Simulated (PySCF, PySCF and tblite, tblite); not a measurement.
**C3H11AsN2: a scan of pyramidal angle**

How do energy and shieldings of C3H11AsN2 (`NCC([AsH2])CN`) change along pyramidal angle?

Computed with tblite 0.8.0 (tight binding) and PySCF 2.14.0 (DFT, with response routines of our own); each step states its level. Atoms count from 0 throughout.

## (1) The starting structure

17 atoms, charge 0, multiplicity 1; geometry from: force field or distance geometry start.

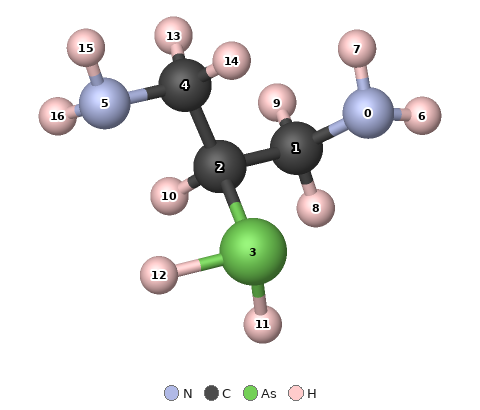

The starting geometry (nitrogen light blue, carbon dark grey, arsenic green, hydrogen pink), atoms numbered.

## (2) GFN2-xTB relaxation, start minimum

The job: settings as JSON, then the geometry in Å.

```
{"job": {"xc": "GFN2-xTB", "basis": "xTB", "kind": "relax"}, "charge": 0, "multiplicity": 1}
N     -2.042800    -0.739400     0.423000
C     -1.366100    -0.091000    -0.703900
C      0.040400     0.407000    -0.279700
As    -0.125400     1.742200     1.177200
C      0.966000    -0.740900     0.130800
N      2.329200    -0.254300     0.287100
H     -3.055600    -0.843700     0.152800
H     -1.667200    -1.700700     0.537200
H     -1.957300     0.768600    -1.044900
H     -1.276700    -0.807800    -1.541700
H      0.467200     0.930000    -1.163700
H     -0.811000     2.785500     0.255100
H      1.295700     2.318500     0.922100
H      0.954500    -1.536400    -0.657200
H      0.618100    -1.174000     1.084500
H      2.911500    -1.048200     0.653900
H      2.712500    -0.003400    -0.651000
```

Run with:

```console
> OMP_NUM_THREADS=1 python ens_run.py task.json out
```

The driver reads the study from task.json and runs its stages one after another.

Output:

```text
step      E/eV     max force
  0    -549.60151    1.316
  1    -549.69859    0.565
  2    -549.72972    0.479
  3    -549.75420    0.336
  4    -549.76971    0.424
  5    -549.78254    0.363
  6    -549.79270    0.209
  7    -549.79907    0.171
  8    -549.80357    0.153
  9    -549.80701    0.148
 10    -549.80990    0.142
 11    -549.81291    0.166
 12    -549.81718    0.184
 13    -549.82353    0.268
 14    -549.83059    0.273
 15    -549.83534    0.166
 16    -549.83774    0.137
 17    -549.83924    0.130
 18    -549.84097    0.114
 19    -549.84337    0.139
 20    -549.84601    0.141
 21    -549.84827    0.133
 22    -549.85015    0.108
 23    -549.85228    0.120
 24    -549.85535    0.172
 25    -549.85995    0.218
 26    -549.86630    0.239
 27    -549.87404    0.255
 28    -549.88290    0.257
 29    -549.89172    0.250
 30    -549.89883    0.222
 31    -549.90459    0.206
 32    -549.90971    0.203
 33    -549.91379    0.177
 34    -549.91334    0.365
 35    -549.92083    0.230
 36    -549.92390    0.160
 37    -549.92982    0.196
 38    -549.93278    0.221
 39    -549.93589    0.150
 40    -549.93785    0.086
 41    -549.93902    0.075
 42    -549.93980    0.103
 43    -549.94068    0.083
 44    -549.94157    0.078
 45    -549.94244    0.069
 46    -549.94319    0.076
 47    -549.94391    0.075
 48    -549.94465    0.062
 49    -549.94545    0.072
 50    -549.94621    0.067
 51    -549.94687    0.067
 52    -549.94745    0.058
 53    -549.94798    0.078
 54    -549.94840    0.064
 55    -549.94867    0.036
 56    -549.94885    0.029
 57    -549.94901    0.033
 58    -549.94920    0.039
 59    -549.94942    0.040
 60    -549.94965    0.037
 61    -549.94992    0.042
 62    -549.95025    0.048
 63    -549.95062    0.047
 64    -549.95097    0.038
 65    -549.95127    0.032
 66    -549.95152    0.033
 67    -549.95175    0.041
 68    -549.95196    0.040
 69    -549.95216    0.032
 70    -549.95232    0.034
 71    -549.95244    0.024
 72    -549.95251    0.024
 73    -549.95257    0.024
 74    -549.95261    0.020
 75    -549.95266    0.015
 76    -549.95271    0.016
 77    -549.95274    0.013
 78    -549.95276    0.009
 79    -549.95278    0.009
 80    -549.95281    0.011
 81    -549.95283    0.013
 82    -549.95286    0.011
 83    -549.95290    0.013
 84    -549.95294    0.017
 85    -549.95298    0.017
 86    -549.95303    0.016
 87    -549.95308    0.014
 88    -549.95312    0.014
 89    -549.95316    0.016
 90    -549.95320    0.014
 91    -549.95323    0.010
 92    -549.95324    0.010
 93    -549.95325    0.009
 94    -549.95326    0.007
 95    -549.95327    0.007
 96    -549.95328    0.006
 97    -549.95328    0.004
 98    -549.95328    0.003
```

Relaxing gained 0.352 eV and moved the atoms by 0.42 Å on average (rms).

## (3) Relaxed scan, pyramidal angle

The job: settings as JSON, then the geometry in Å.

```
{"job": {"xc": "GFN2-xTB", "basis": "xTB", "coordinate": [["t", [12, 2, 11, 3], 0.3333333333333333], ["t", [2, 11, 12, 3], 0.3333333333333333], ["t", [11, 12, 2, 3], 0.3333333333333333]], "kind": "drive"}, "charge": 0, "multiplicity": 1}
N     -2.018278    -0.360873     0.523262
C     -1.349844    -0.153229    -0.752982
C      0.075799     0.307348    -0.479471
As     0.027370     1.471105     1.145606
C      1.022557    -0.846071    -0.168893
N      2.171089    -0.299162     0.535957
H     -3.005277    -0.554457     0.390054
H     -1.612921    -1.161027     0.999615
H     -1.886935     0.645783    -1.273184
H     -1.358917    -1.048075    -1.400908
H      0.457665     0.857310    -1.346367
H     -0.971985     2.424166     0.544998
H      1.124351     2.399625     0.680587
H      1.292833    -1.398822    -1.086728
H      0.532953    -1.548045     0.513242
H      2.798643    -1.035517     0.842008
H      2.693897     0.311970    -0.085092
```

Output:

```text
point  coordinate     E/eV
  0    -53.300     -549.95322
  1    -43.300     -549.69070
  2    -27.800     -548.76447
  3      7.300     -547.42232
  4     27.300     -548.75873
  5     42.900     -549.63875
  6     53.000     -549.87700
  7     60.100     -549.64672
```

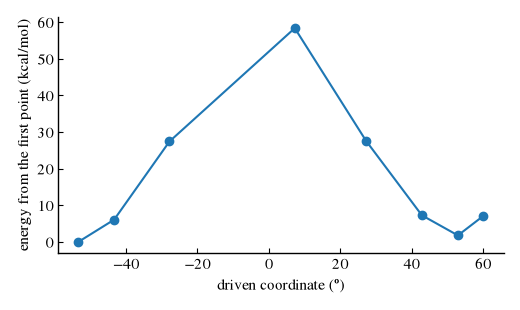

Energy along the scan.

## (4) Relaxed scan, pyramidal angle

job is that of step 3.

Output:

```text
point  coordinate     E/eV
  0    -60.300     -549.74035
```

## (5) Shieldings, coordinate held at 60.1: revPBE/pcSseg-1

The job: settings as JSON, then the geometry in Å.

```
{"job": {"kind": "nmr", "xc": "revPBE", "basis": "pcSseg-1", "every": 1, "pop": false}, "charge": 0, "multiplicity": 1}
N     -2.200372    -0.178319     0.237557
C     -1.342257    -0.219903    -0.938529
C      0.016716     0.370738    -0.567248
As    -0.357153     1.951186     0.657604
C      0.933300    -0.672902     0.055746
N      2.176706    -0.057532     0.483273
H     -3.144284    -0.471190     0.006975
H     -1.846845    -0.817294     0.943262
H     -1.809512     0.413909    -1.698998
H     -1.236131    -1.234116    -1.362468
H      0.496797     0.743035    -1.481105
H      0.135558     1.065426     1.759878
H      1.133070     2.153925     0.596469
H      1.089778    -1.493599    -0.671579
H      0.457891    -1.100665     0.944745
H      2.766077    -0.730428     0.960964
H      2.687701     0.284123    -0.325136
```

Output:

```text
coarse grid: 60304 points
cycle   1  E = -2465.6563190558  dE = -4.216e-01  |g| = 1.018e+00  |ddm| = 3.679e+00
cycle   2  E = -2465.4473441958  dE =  2.090e-01  |g| = 1.303e+00  |ddm| = 1.850e+00
cycle   3  E = -2465.7429840753  dE = -2.956e-01  |g| = 3.277e-01  |ddm| = 1.531e+00
cycle   4  E = -2465.7695120424  dE = -2.653e-02  |g| = 7.754e-02  |ddm| = 4.120e-01
cycle   5  E = -2465.7705839885  dE = -1.072e-03  |g| = 3.860e-02  |ddm| = 1.020e-01
cycle   6  E = -2465.7709210485  dE = -3.371e-04  |g| = 5.762e-03  |ddm| = 3.730e-02
cycle   7  E = -2465.7709258146  dE = -4.766e-06  |g| = 2.142e-03  |ddm| = 6.847e-03
final grid: 127776 points
cycle   8  E = -2465.7710509218  dE =  1.791e-06  |g| = 3.607e-03  |ddm| = 7.482e-03
cycle   9  E = -2465.7710441434  dE =  6.778e-06  |g| = 6.454e-03  |ddm| = 9.935e-03
cycle  10  E = -2465.7710540111  dE = -9.868e-06  |g| = 6.883e-04  |ddm| = 6.444e-03
cycle  11  E = -2465.7710541233  dE = -1.121e-07  |g| = 7.727e-05  |ddm| = 6.431e-04
cycle  12  E = -2465.7710541249  dE = -1.672e-09  |g| = 1.855e-05  |ddm| = 1.194e-04
cycle  13  E = -2465.7710541250  dE = -7.321e-11  |g| = 3.254e-06  |ddm| = 2.027e-05
converged SCF energy = -2465.7710541250

GIAO shielding tensors (ppm)
atom      isotropic    diamagn.    paramagn.     s11        s22        s33       span
  0 N      215.115     313.796     -98.682    189.840    224.511    230.994     41.154
  1 C      133.037     245.411    -112.374    119.336    137.013    142.760     23.424
  2 C      132.005     246.968    -114.963    104.336    143.082    148.598     44.261
  3 As    1745.069    2875.468   -1130.398   1484.819   1794.410   1955.978    471.159
  4 C      124.554     245.374    -120.820    103.145    133.311    137.207     34.062
  5 N      212.490     310.437     -97.947    182.280    223.898    231.292     49.012
  6 H       30.750      29.406       1.345     23.731     27.038     41.481     17.750
  7 H       31.376      32.318      -0.942     24.106     31.588     38.435     14.329
  8 H       28.783      29.998      -1.215     24.485     27.225     34.641     10.156
  9 H       28.461      30.671      -2.210     23.865     27.263     34.254     10.389
 10 H       29.436      32.655      -3.219     25.806     27.840     34.662      8.856
 11 H       29.462      29.915      -0.453     22.756     26.093     39.537     16.781
 12 H       28.024      29.872      -1.848     19.105     26.021     38.946     19.841
 13 H       27.906      30.964      -3.057     22.092     27.892     33.735     11.644
 14 H       29.250      31.864      -2.614     24.913     29.995     32.842      7.929
 15 H       30.550      29.614       0.936     23.601     27.280     40.768     17.167
 16 H       31.553      30.969       0.584     25.384     29.819     39.456     14.072
```

Run time: 39 s. Hardware: 1 thread of Arm Neoverse V2, shared host; peak memory 0.7 GiB.

In short: HOMO -5.01 eV, LUMO 0.16 eV; dipole 3.34 D.

Orbitals, density, ELF and potential are computed afterwards from the orbital file.

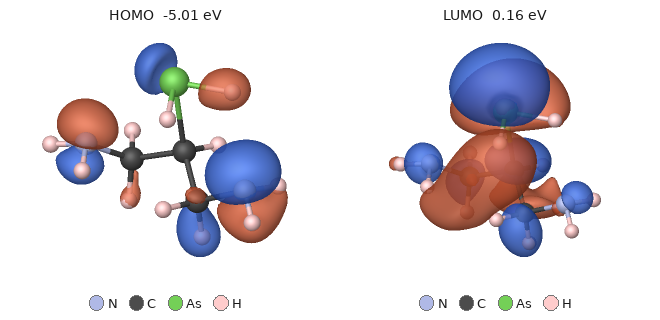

revPBE/pcSseg-1 orbitals near the gap, drawn at the value that encloses 70 % of each; the two colours are the two signs.

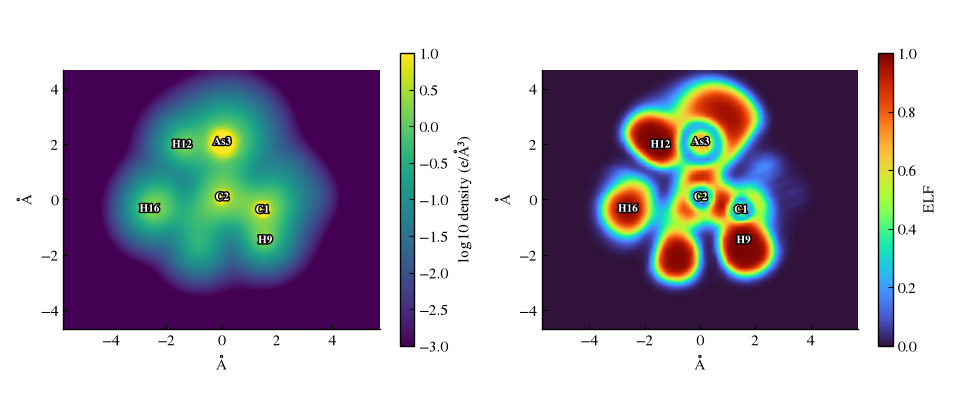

Density (left) and ELF (right) in a plane through or near 6 of the atoms.

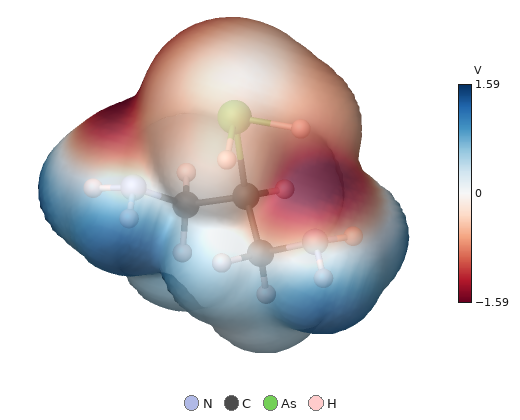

Electrostatic potential on the surface of density 0.002 e/bohr³; red is low, blue high. It runs from -1.59 V near N5 to 1.33 V near H6.

## (6) Shieldings, coordinate held at 7.3: revPBE/pcSseg-1

The job: settings as JSON, then the geometry in Å.

```
{"job": {"kind": "nmr", "xc": "revPBE", "basis": "pcSseg-1", "every": 1, "pop": false}, "charge": 0, "multiplicity": 1}
N     -2.043979    -0.240796     0.389820
C     -1.324725    -0.196143    -0.874025
C      0.105397     0.239426    -0.603241
As    -0.012211     1.770423     0.642917
C      1.008546    -0.882635    -0.098144
N      2.193235    -0.267695     0.474511
H     -3.036688    -0.377883     0.232313
H     -1.715639    -1.020427     0.952024
H     -1.808835     0.565297    -1.492935
H     -1.336287    -1.154331    -1.422772
H      0.557412     0.669685    -1.504804
H     -0.923014     1.890170     1.774491
H      1.045766     2.786726     0.663628
H      1.231953    -1.598488    -0.911560
H      0.506906    -1.434180     0.702342
H      2.814896    -0.963791     0.873129
H      2.708049     0.225746    -0.250893
```

Output:

```text
coarse grid: 60304 points
cycle   1  E = -2465.6079396997  dE = -3.219e-01  |g| = 9.974e-01  |ddm| = 3.768e+00
cycle   2  E = -2465.4579083707  dE =  1.500e-01  |g| = 1.183e+00  |ddm| = 1.825e+00
cycle   3  E = -2465.6927098175  dE = -2.348e-01  |g| = 3.148e-01  |ddm| = 1.379e+00
cycle   4  E = -2465.7150883678  dE = -2.238e-02  |g| = 5.878e-02  |ddm| = 3.458e-01
cycle   5  E = -2465.7155483034  dE = -4.599e-04  |g| = 2.531e-02  |ddm| = 7.546e-02
cycle   6  E = -2465.7157032204  dE = -1.549e-04  |g| = 5.578e-03  |ddm| = 2.891e-02
cycle   7  E = -2465.7157090806  dE = -5.860e-06  |g| = 1.731e-03  |ddm| = 1.038e-02
final grid: 127776 points
cycle   8  E = -2465.7157310756  dE =  1.828e-06  |g| = 3.204e-03  |ddm| = 9.820e-03
cycle   9  E = -2465.7157235480  dE =  7.528e-06  |g| = 6.262e-03  |ddm| = 1.630e-02
cycle  10  E = -2465.7157338820  dE = -1.033e-05  |g| = 5.321e-04  |ddm| = 1.020e-02
cycle  11  E = -2465.7157339546  dE = -7.254e-08  |g| = 6.272e-05  |ddm| = 6.608e-04
cycle  12  E = -2465.7157339553  dE = -7.362e-10  |g| = 8.862e-06  |ddm| = 8.979e-05
converged SCF energy = -2465.7157339553

GIAO shielding tensors (ppm)
atom      isotropic    diamagn.    paramagn.     s11        s22        s33       span
  0 N      216.213     314.403     -98.190    187.938    221.405    239.296     51.358
  1 C      134.501     244.625    -110.124    121.447    140.682    141.374     19.928
  2 C      115.380     248.101    -132.721     75.868    125.214    145.057     69.189
  3 As    1756.812    2876.093   -1119.281   1436.617   1744.869   2088.951    652.334
  4 C      134.640     245.623    -110.983    120.415    138.404    145.099     24.684
  5 N      204.760     311.451    -106.691    173.507    204.985    235.789     62.281
  6 H       30.846      29.758       1.088     23.983     26.941     41.614     17.632
  7 H       31.232      32.488      -1.256     24.043     31.134     38.520     14.477
  8 H       28.020      29.472      -1.452     24.359     25.888     33.813      9.454
  9 H       28.119      30.075      -1.956     23.314     26.389     34.654     11.340
 10 H       28.151      32.239      -4.089     23.242     26.540     34.670     11.429
 11 H       26.436      29.218      -2.782     17.491     22.922     38.895     21.404
 12 H       27.814      29.882      -2.067     19.886     22.803     40.754     20.868
 13 H       28.343      30.503      -2.160     22.964     27.550     34.514     11.550
 14 H       29.734      31.566      -1.832     24.686     29.692     34.823     10.137
 15 H       30.046      29.548       0.498     23.057     26.119     40.962     17.904
 16 H       31.912      31.454       0.457     26.017     29.743     39.975     13.958
```

Run time: 31 s. Hardware: 1 thread of Arm Neoverse V2, shared host; peak memory 0.71 GiB.

This run: HOMO -3.24 eV, LUMO -0.52 eV; dipole 3.46 D.

## (7) Shieldings, coordinate held at -60.3: revPBE/pcSseg-1

The job: settings as JSON, then the geometry in Å.

```
{"job": {"kind": "nmr", "xc": "revPBE", "basis": "pcSseg-1", "every": 1, "pop": false}, "charge": 0, "multiplicity": 1}
N     -2.020457    -0.380882     0.541235
C     -1.347878    -0.137508    -0.727249
C      0.071791     0.331519    -0.434178
As    -0.001673     1.485534     1.236536
C      1.022162    -0.831041    -0.171177
N      2.167743    -0.323338     0.567129
H     -3.006346    -0.573945     0.398622
H     -1.613707    -1.193310     0.995309
H     -1.892003     0.666523    -1.231570
H     -1.343915    -1.018895    -1.393080
H      0.449806     0.921560    -1.272461
H     -0.835258     2.386904     0.356905
H      1.048837     2.335707     0.548883
H      1.298682    -1.337246    -1.113601
H      0.529976    -1.567930     0.471097
H      2.808476    -1.073378     0.806319
H      2.676180     0.340293    -0.010436
```

Output:

```text
coarse grid: 60304 points
cycle   1  E = -2465.6609665095  dE = -4.239e-01  |g| = 1.016e+00  |ddm| = 3.697e+00
cycle   2  E = -2465.4591629932  dE =  2.018e-01  |g| = 1.285e+00  |ddm| = 1.793e+00
cycle   3  E = -2465.7454197252  dE = -2.863e-01  |g| = 3.343e-01  |ddm| = 1.476e+00
cycle   4  E = -2465.7728419890  dE = -2.742e-02  |g| = 7.317e-02  |ddm| = 4.065e-01
cycle   5  E = -2465.7736638197  dE = -8.218e-04  |g| = 3.400e-02  |ddm| = 9.226e-02
cycle   6  E = -2465.7739316351  dE = -2.678e-04  |g| = 6.501e-03  |ddm| = 3.451e-02
cycle   7  E = -2465.7739380782  dE = -6.443e-06  |g| = 2.294e-03  |ddm| = 9.408e-03
final grid: 127776 points
cycle   8  E = -2465.7739527207  dE =  2.619e-06  |g| = 4.219e-03  |ddm| = 1.064e-02
cycle   9  E = -2465.7739418157  dE =  1.090e-05  |g| = 8.023e-03  |ddm| = 1.495e-02
cycle  10  E = -2465.7739571561  dE = -1.534e-05  |g| = 7.419e-04  |ddm| = 9.327e-03
cycle  11  E = -2465.7739572940  dE = -1.379e-07  |g| = 1.129e-04  |ddm| = 8.375e-04
cycle  12  E = -2465.7739572970  dE = -2.956e-09  |g| = 2.029e-05  |ddm| = 1.452e-04
cycle  13  E = -2465.7739572971  dE = -9.186e-11  |g| = 5.885e-06  |ddm| = 2.551e-05
converged SCF energy = -2465.7739572971

GIAO shielding tensors (ppm)
atom      isotropic    diamagn.    paramagn.     s11        s22        s33       span
  0 N      216.684     313.562     -96.878    189.465    226.101    234.487     45.022
  1 C      133.942     244.986    -111.043    122.290    137.769    141.768     19.478
  2 C      131.011     247.817    -116.806     95.286    144.806    152.940     57.654
  3 As    1821.908    2873.051   -1051.143   1588.139   1813.565   2064.020    475.881
  4 C      132.178     245.435    -113.256    111.206    134.554    150.775     39.569
  5 N      206.582     312.432    -105.850    178.955    209.721    231.071     52.116
  6 H       30.770      29.403       1.368     23.748     26.966     41.597     17.849
  7 H       31.394      31.825      -0.431     24.101     31.277     38.804     14.704
  8 H       28.808      30.431      -1.623     24.706     26.860     34.857     10.151
  9 H       28.363      30.395      -2.032     23.534     26.996     34.558     11.024
 10 H       28.425      33.297      -4.872     24.969     26.186     34.119      9.150
 11 H       29.602      29.950      -0.348     22.423     25.271     41.113     18.690
 12 H       29.176      30.137      -0.960     21.610     25.304     40.616     19.006
 13 H       28.163      30.616      -2.452     22.673     27.503     34.314     11.641
 14 H       29.512      31.520      -2.008     25.093     30.108     33.336      8.244
 15 H       30.505      29.413       1.091     23.338     26.963     41.214     17.876
 16 H       31.374      31.456      -0.082     25.241     30.047     38.835     13.595
```

Run time: 32 s. Hardware: 1 thread of Arm Neoverse V2, shared host; peak memory 0.71 GiB.

This run: HOMO -5.32 eV, LUMO 0.12 eV; dipole 3.34 D.

## (8) Shieldings, coordinate held at 42.9: revPBE/pcSseg-1

The job: settings as JSON, then the geometry in Å.

```
{"job": {"kind": "nmr", "xc": "revPBE", "basis": "pcSseg-1", "every": 1, "pop": false}, "charge": 0, "multiplicity": 1}
N     -2.123788    -0.178453     0.295097
C     -1.349281    -0.219140    -0.935913
C      0.055072     0.289406    -0.637776
As    -0.192282     1.845749     0.569726
C      0.962721    -0.773682    -0.031511
N      2.138892    -0.117661     0.513230
H     -3.100927    -0.384030     0.116707
H     -1.778953    -0.876975     0.946215
H     -1.830174     0.467582    -1.639956
H     -1.315167    -1.220286    -1.400406
H      0.514628     0.654906    -1.564585
H     -0.228014     1.295827     1.957026
H      1.146987     2.537314     0.612561
H      1.204271    -1.553837    -0.779180
H      0.451024    -1.261941     0.804369
H      2.746544    -0.786864     0.974250
H      2.670868     0.313066    -0.237993
```

Output:

```text
coarse grid: 60304 points
cycle   1  E = -2465.6589671789  dE = -3.998e-01  |g| = 1.011e+00  |ddm| = 3.710e+00
cycle   2  E = -2465.4867738525  dE =  1.722e-01  |g| = 1.236e+00  |ddm| = 1.802e+00
cycle   3  E = -2465.7463827897  dE = -2.596e-01  |g| = 3.155e-01  |ddm| = 1.407e+00
cycle   4  E = -2465.7696102665  dE = -2.323e-02  |g| = 6.925e-02  |ddm| = 3.727e-01
cycle   5  E = -2465.7702750871  dE = -6.648e-04  |g| = 2.951e-02  |ddm| = 8.837e-02
cycle   6  E = -2465.7704801321  dE = -2.050e-04  |g| = 5.547e-03  |ddm| = 3.357e-02
cycle   7  E = -2465.7704850301  dE = -4.898e-06  |g| = 1.809e-03  |ddm| = 8.198e-03
final grid: 127776 points
cycle   8  E = -2465.7705677310  dE =  1.341e-06  |g| = 3.144e-03  |ddm| = 7.506e-03
cycle   9  E = -2465.7705623044  dE =  5.427e-06  |g| = 5.795e-03  |ddm| = 1.044e-02
cycle  10  E = -2465.7705700799  dE = -7.776e-06  |g| = 5.138e-04  |ddm| = 6.493e-03
cycle  11  E = -2465.7705701470  dE = -6.708e-08  |g| = 7.355e-05  |ddm| = 6.104e-04
cycle  12  E = -2465.7705701483  dE = -1.332e-09  |g| = 1.323e-05  |ddm| = 1.149e-04
cycle  13  E = -2465.7705701484  dE = -2.638e-11  |g| = 2.615e-06  |ddm| = 1.499e-05
converged SCF energy = -2465.7705701484

GIAO shielding tensors (ppm)
atom      isotropic    diamagn.    paramagn.     s11        s22        s33       span
  0 N      218.258     313.841     -95.583    191.188    227.455    236.129     44.941
  1 C      134.716     244.687    -109.972    120.819    138.292    145.036     24.217
  2 C      131.267     247.733    -116.466    104.377    139.384    150.039     45.662
  3 As    1524.753    2871.355   -1346.601   1409.469   1500.095   1664.695    255.226
  4 C      131.802     244.933    -113.131    113.711    136.122    145.574     31.862
  5 N      208.604     311.754    -103.150    179.473    215.580    230.759     51.286
  6 H       30.904      29.333       1.571     23.761     27.297     41.653     17.892
  7 H       31.306      32.267      -0.961     24.018     31.394     38.507     14.489
  8 H       28.564      29.475      -0.912     24.488     26.944     34.260      9.772
  9 H       28.277      30.072      -1.795     23.362     26.993     34.476     11.113
 10 H       29.314      32.271      -2.957     25.659     27.726     34.557      8.899
 11 H       28.182      28.767      -0.585     21.646     24.378     38.521     16.875
 12 H       27.556      29.193      -1.636     20.586     23.830     38.254     17.668
 13 H       28.096      30.496      -2.399     22.761     27.470     34.059     11.298
 14 H       29.541      31.731      -2.190     24.974     29.928     33.722      8.747
 15 H       30.362      29.872       0.490     23.367     26.788     40.931     17.564
 16 H       31.752      31.484       0.268     25.692     29.968     39.597     13.905
```

Run time: 31 s. Hardware: 1 thread of Arm Neoverse V2, shared host; peak memory 0.73 GiB.

This run: HOMO -4.46 eV, LUMO 0.31 eV; dipole 3.61 D.

(Continued in part 2 of 4.)
